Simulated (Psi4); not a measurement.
# Single-point calculation, with input and output: CH7NOSi

System: CH7NOSi.
Method: B3LYP/6-31G*, RKS (Psi4 1.11).

The geometry comes from this level: PBE0-D4/def2-TZVP.

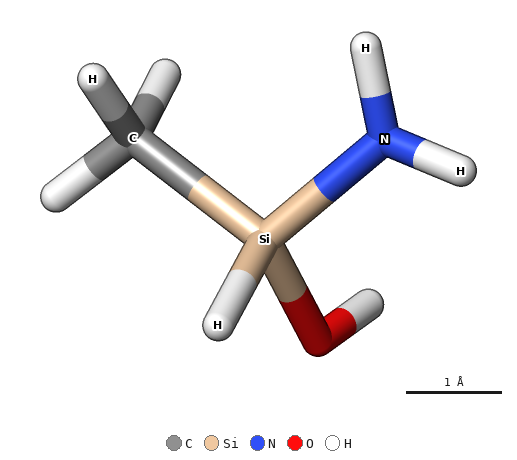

The structure as given in the input (stick view, seen at a tilt). Bond lengths as drawn: C–H 1.09 Å, C–Si 1.86 Å, H–N 1.01 Å, H–O 0.96 Å, H–Si 1.49 Å, N–Si 1.72 Å and O–Si 1.65 Å.

Input (ch7nosi.py):
```python
import psi4

psi4.set_memory(1600000000)
psi4.set_num_threads(1)
psi4.core.set_output_file('output.dat', False)

m = psi4.geometry("""
0 1
C     -1.129400     0.882100     0.235100
Si    -0.008300    -0.600100     0.125300
N      1.601700    -0.007400     0.165700
O     -0.240500    -1.494600    -1.240800
H     -2.172900     0.574600     0.135600
H     -1.021900     1.389000     1.198200
H     -0.913700     1.605500    -0.555900
H     -0.328800    -1.576900     1.199000
H      2.389800    -0.626400     0.263000
H      1.800800     0.901800     0.548300
H      0.088400    -1.104500    -2.052800
symmetry c1
""")

psi4.set_options(dict(basis='6-31G*', scf_type='df', level_shift=0.5))

E = psi4.energy("b3lyp")
print(f'b3lyp energy: {E:.10f} Eh')
```

Run on 1 thread of Intel Xeon (Granite Rapids), 16 GiB of memory available, shared host.

Launched with:
```bash
python ch7nosi.py
```

Log:
```
=> Loading Basis Set <=

    Name: 6-31G*
    Role: ORBITAL
    Keyword: BASIS

         ---------------------------------------------------------
                                   SCF
                              RKS Reference
                        1 Threads,   1525 MiB Core
         ---------------------------------------------------------

  ==> Geometry <==

    Molecular point group: c1
    Full point group: C1

    Geometry (in Angstrom), charge = 0, multiplicity = 1:

       Center              X                  Y                   Z               Mass
    ------------   -----------------  -----------------  -----------------  -----------------
         C           -1.189602753651     1.259112737707     0.370869950804    12.000000000000
         SI          -0.068502753651    -0.223087262293     0.261069950804    27.976926534650
         N            1.541497246349     0.369612737707     0.301469950804    14.003074004430
         O           -0.300702753651    -1.117587262293    -1.105030049196    15.994914619570
         H           -2.233102753651     0.951612737707     0.271369950804     1.007825032230
         H           -1.082102753651     1.766012737707     1.333969950804     1.007825032230
         H           -0.973902753651     1.982512737707    -0.420130049196     1.007825032230
         H           -0.389002753651    -1.199887262293     1.334769950804     1.007825032230
         H            2.329597246349    -0.249387262293     0.398769950804     1.007825032230
         H            1.740597246349     1.278812737707     0.684069950804     1.007825032230
         H            0.028197246349    -0.727487262293    -1.917030049196     1.007825032230

  Running in c1 symmetry.

  Rotational constants: A =      0.21245  B =      0.19405  C =      0.11852 [cm^-1]
  Rotational constants: A =   6369.06409  B =   5817.32761  C =   3553.13279 [MHz]
  Nuclear repulsion =  182.960591866162900

  Charge       = 0
  Multiplicity = 1
  Electrons    = 42
  Nalpha       = 21
  Nbeta        = 21

  ==> Algorithm <==

  SCF Algorithm Type is DF.
  DIIS enabled.
  MOM disabled.
  Fractional occupation disabled.
  Guess Type is SAD.
  Energy threshold   = 1.00e-06
  Density threshold  = 1.00e-06
  Integral threshold = 1.00e-12

  ==> Primary Basis <==

  Basis Set: 6-31G*
    Blend: 6-31G*
    Number of shells: 40
    Number of basis functions: 78
    Number of Cartesian functions: 78
    Spherical Harmonics?: false
    Max angular momentum: 2

  ==> DFT Potential <==

   => LibXC <=

    Version 7.1.2

   => Composite Functional: B3LYP <=

    B3LYP Hyb-GGA Exchange-Correlation Functional

    Deriv               =              1
    GGA                 =           TRUE
    Meta                =          FALSE

    Exchange Hybrid     =           TRUE
    MP2 Hybrid          =          FALSE

   => Exchange Functionals <=

    0.0800   Slater exchange
    0.7200         Becke 88

   => Exact (HF) Exchange <=

    0.2000               HF

   => Correlation Functionals <=

    0.1900   Vosko, Wilk & Nusair (VWN5_RPA)
    0.8100   Lee, Yang & Parr

   => LibXC Density Thresholds  <==

    XC_HYB_GGA_XC_B3LYP:  1.00E-15

   => Molecular Quadrature <=

    Radial Scheme          =       TREUTLER
    Pruning Scheme         =           NONE
    Nuclear Scheme         =       TREUTLER

    Blocking Scheme        =         OCTREE
    BS radius alpha        =              1
    Pruning alpha          =              1
    Radial Points          =             75
    Spherical Points       =            302
    Total Points           =         236863
    Total Blocks           =           1808
    Max Points             =            256
    Max Functions          =             77
    Weights Tolerance      =       1.00E-15

   => Loading Basis Set <=

    Name: (6-31G* AUX)
    Role: JKFIT
    Keyword: DF_BASIS_SCF

  ==> Integral Setup <==

  DFHelper Memory: AOs need 0.028 GiB; user supplied 0.667 GiB.
  SCF_SUBTYPE=INCORE selected. In-core MEM_DF algorithm will be used.
  Using in-core AOs.

  ==> MemDFJK: Density-Fitted J/K Matrices <==

    J tasked:                   Yes
    K tasked:                   Yes
    wK tasked:                   No
    Memory [MiB]:               683
    Algorithm:                 Core
    Schwarz Cutoff:           1E-12
    Mask sparsity (%):       0.2959
    Fitting Condition:        1E-10

   => Auxiliary Basis Set <=

  Basis Set: (6-31G* AUX)
    Blend: CC-PVDZ-JKFIT
    Number of shells: 171
    Number of basis functions: 548
    Number of Cartesian functions: 548
    Spherical Harmonics?: false
    Max angular momentum: 3

  Cached 100.0% of DFT collocation blocks in 0.450 [GiB].

  Minimum eigenvalue in the overlap matrix is 8.7365359146E-03.
  Reciprocal condition number of the overlap matrix is 1.3498975587E-03.
    Using symmetric orthogonalization.

  ==> Pre-Iterations <==

  SCF Guess: Superposition of Atomic Densities via on-the-fly atomic UHF (no occupation information).

   -------------------------
    Irrep   Nso     Nmo
   -------------------------
     A         78      78
   -------------------------
    Total      78      78
   -------------------------

  ==> Iterations <==

                           Total Energy        Delta E     RMS |[F,P]|

   @DF-RKS iter SAD:  -461.20963909038755   -4.61210e+02   0.00000e+00
   @DF-RKS iter   1:  -461.33438447173546   -1.24745e-01   1.41757e-02 DIIS/ADIIS/SHIFT
   @DF-RKS iter   2:  -461.72610162496164   -3.91717e-01   7.95117e-03 DIIS/ADIIS
   @DF-RKS iter   3:  -461.85438199660024   -1.28280e-01   1.62849e-03 DIIS/ADIIS
   @DF-RKS iter   4:  -461.86122559906693   -6.84360e-03   6.19822e-04 DIIS/ADIIS
   @DF-RKS iter   5:  -461.86204167915844   -8.16080e-04   1.49813e-04 DIIS/ADIIS
   @DF-RKS iter   6:  -461.86209986022101   -5.81811e-05   3.43130e-05 DIIS
   @DF-RKS iter   7:  -461.86210284768003   -2.98746e-06   9.20810e-06 DIIS
   @DF-RKS iter   8:  -461.86210309725118   -2.49571e-07   8.33842e-07 DIIS
  Energy and wave function converged.

  ==> Post-Iterations <==

   Electrons on quadrature grid:
      Ntotal   =   41.9999992242 ; deviation = -7.758e-07

    Orbital Energies [Eh]
    ---------------------

    Doubly Occupied:

       1A    -66.140787     2A    -19.132347     3A    -14.305533
       4A    -10.159298     5A     -5.283719     6A     -3.643735
       7A     -3.642502     8A     -3.641615     9A     -0.987004
      10A     -0.840523    11A     -0.691583    12A     -0.540681
      13A     -0.487326    14A     -0.463216    15A     -0.408427
      16A     -0.398929    17A     -0.363285    18A     -0.353982
      19A     -0.324719    20A     -0.287345    21A     -0.250831

    Virtual:

      22A      0.058617    23A      0.070605    24A      0.089352
      25A      0.135095    26A      0.137230    27A      0.152080
      28A      0.168333    29A      0.180570    30A      0.187219
      31A      0.205434    32A      0.270554    33A      0.338658
      34A      0.364902    35A      0.386409    36A      0.492431
      37A      0.548874    38A      0.583134    39A      0.668361
      40A      0.728562    41A      0.760115    42A      0.771829
      43A      0.831197    44A      0.853548    45A      0.880902
      46A      0.887853    47A      0.908846    48A      0.923692
      49A      0.944661    50A      0.983882    51A      1.015071
      52A      1.029604    53A      1.055587    54A      1.073354
      55A      1.148874    56A      1.174261    57A      1.208200
      58A      1.265905    59A      1.389643    60A      1.676290
      61A      1.727912    62A      1.764903    63A      1.778900
      64A      1.790315    65A      1.945421    66A      1.998287
      67A      2.164677    68A      2.189819    69A      2.273908
      70A      2.282107    71A      2.384816    72A      2.437237
      73A      2.445456    74A      2.642791    75A      3.014770
      76A      3.705316    77A      3.732105    78A      4.189551

    Final Occupation by Irrep:
              A
    DOCC [    21 ]
    NA   [    21 ]
    NB   [    21 ]

  @DF-RKS Final Energy:  -461.86210309725118

   => Energetics <=

    Nuclear Repulsion Energy =            182.9605918661629005
    One-Electron Energy =                -999.1820150562738263
    Two-Electron Energy =                 390.3739075194135921
    DFT Exchange-Correlation Energy =     -36.0145874265538382
    Empirical Dispersion Energy =           0.0000000000000000
    VV10 Nonlocal Energy =                  0.0000000000000000
    Total Energy =                       -461.8621030972511790

Computation Completed

Properties will be evaluated at   0.000000,   0.000000,   0.000000 [a0]

Properties computed using the SCF density matrix

 Multipole Moments:

 ------------------------------------------------------------------------------------
     Multipole            Electronic (a.u.)      Nuclear  (a.u.)        Total (a.u.)
 ------------------------------------------------------------------------------------

 L = 1.  Multiply by 2.5417464519 to convert [e a0] to [Debye]
 Dipole X            :          1.1064845           -0.5508847            0.5555998
 Dipole Y            :         -2.8193171            3.5531292            0.7338121
 Dipole Z            :         -1.5895657            1.5798827           -0.0096830
 Magnitude           :                                                    0.9204701

 ------------------------------------------------------------------------------------

	total time  =          3 seconds =       0.05 minutes
```

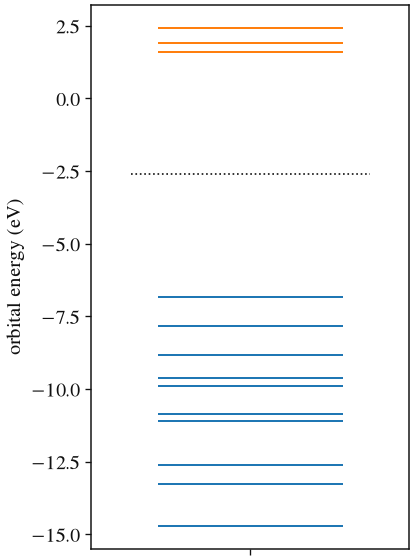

Orbital energies near the frontier; the dotted line parts filled from empty levels, and levels within 0.02 eV of each other stand side by side. Highest filled −6.83 eV, lowest empty 1.60 eV, 8.43 eV apart.

Summary:

| quantity | value |
| --- | --- |
| outcome | converged |
| total energy | −461.862103 hartree |
| basis functions | 78 |
| HOMO | −6.83 eV |
| LUMO | 1.60 eV |
| dipole moment | 2.34 D |
| wall time | 4.5 s |
| peak memory | 0.7 GiB |
